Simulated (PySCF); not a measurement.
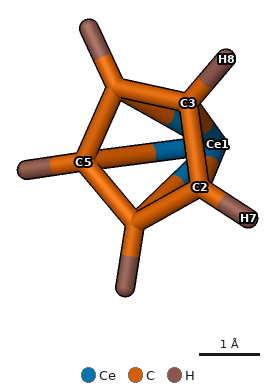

This is the input geometry for a relaxation of C₅H₅Ce (charge +2). The picture is a stick view, seen at a tilt.

Method: PySCF, RKS PBE0, Ce lcecp-1-SVP with ECP47, C def2-SVP, H def2-SVP; non-relativistic Hamiltonian with scalar-relativistic core potentials; density fitting.

Input file:
```
mol = gto.M(atom='''
Ce    -0.00000     0.00000    -0.75567
C      1.21000    -0.00000     1.62163
C      0.37391     1.15078     1.62163
C     -0.97891     0.71122     1.62163
C     -0.97891    -0.71122     1.62163
C      0.37391    -1.15078     1.62163
H      2.29997    -0.00001     1.67163
H      0.71074     2.18740     1.67163
H     -1.86071     1.35189     1.67163
H     -1.86072    -1.35188     1.67163
H      0.71072    -2.18740     1.67163''',
    basis={'Ce': 'lcecp-1-SVP', 'C': 'def2-SVP', 'H': 'def2-SVP'},
    ecp={'Ce': 'lcecp-1-SVP'},
    charge=2, spin=0)
mf = dft.RKS(mol, xc='PBE0')
mf.grids.atom_grid = (50, 194)  # f atoms: at least (60, 302), unpruned
mf = mf.density_fit()  # Ce AutoAux, C def2-universal-JKFIT, H def2-universal-JKFIT
mf.conv_tol = 1e-08; mf.max_cycle = 55
mf.kernel(dm0)
# quasi-Newton relaxation in Cartesian coordinates to a largest gradient under 0.00045 Eh/bohr, steps kept in the point group
```

Run as
```bash
OMP_NUM_THREADS=2 python run.py
```

Where does the relaxation end?

Answer. The largest move after the best rigid fit is that of Ce1, 0.028 Å. Largest moves by element: Ce 0.028 Å, C 0.006 Å, H 0.003 Å. Among the contacts that change: Ce1–C2 2.668 → 2.637 Å. Over 5 geometry steps the energy falls by 1.19 kJ/mol. Largest force component: 0.6 eV/Å at the start, 0.0052 eV/Å at the end.

Final geometry:

```xyz
11

Ce    0.0000    0.0000   -0.7276
C     1.2097    0.0000    1.6152
C     0.3738    1.1505    1.6152
C    -0.9786    0.7110    1.6152
C    -0.9787   -0.7110    1.6152
C     0.3738   -1.1505    1.6152
H     2.3033    0.0000    1.6725
H     0.7118    2.1905    1.6725
H    -1.8634    1.3538    1.6725
H    -1.8634   -1.3538    1.6725
H     0.7117   -2.1905    1.6725
```

The PySCF run behind this (11 atoms in its input) needed 78 s of wall time on 2 threads of Arm Neoverse V1. The host was shared with other jobs.
